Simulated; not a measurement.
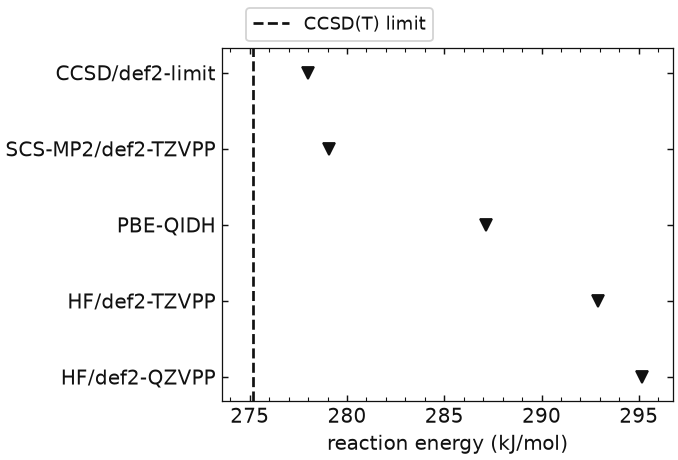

Electronic reaction energy of Si₂H₄O₂F₂ (O[SiH](F)O[SiH2]F) → SiH₃OF (O[SiH2]F) + SiHOF (O[Si]F) [singlet] (SMILES in brackets) at several levels (functionals in def2-TZVPP unless a basis is named), isolated molecules at PBE0-D4 triple-zeta geometries, minima by their frequencies, no zero-point or thermal terms. The line is frozen-core CCSD(T) at the basis limit (MP2 extrapolated from triple and quadruple zeta, plus CCSD(T) less MP2 in a smaller set). PBE-QIDH holds a correlation term that converges slowly with the basis, so part of the distance to the limit is basis error. No dispersion term is added to PBE-QIDH. The distance of SCS-MP2/def2-TZVPP to the limit includes basis error. The limit lies 4.2 kJ/mol from CCSD(T)/def2-TZVPP, so the line itself is uncertain by a part of that.

Question: What range do the values span, the line included?

Answer: From 275.2 kJ/mol (CCSD(T) limit) to 295.2 kJ/mol (HF/def2-QZVPP).

Question: What do zero-point energy and temperature add?

Answer: Zero-point change −4.0 kJ/mol; at 298.15 K and 1 bar the CCSD(T) limit plus thermal terms gives an enthalpy of reaction of 272.3 and a free energy of 229.4 kJ/mol (harmonic PBE0-D4 modes, ideal gas).

Known limits of this run: one conformer of each flexible molecule.
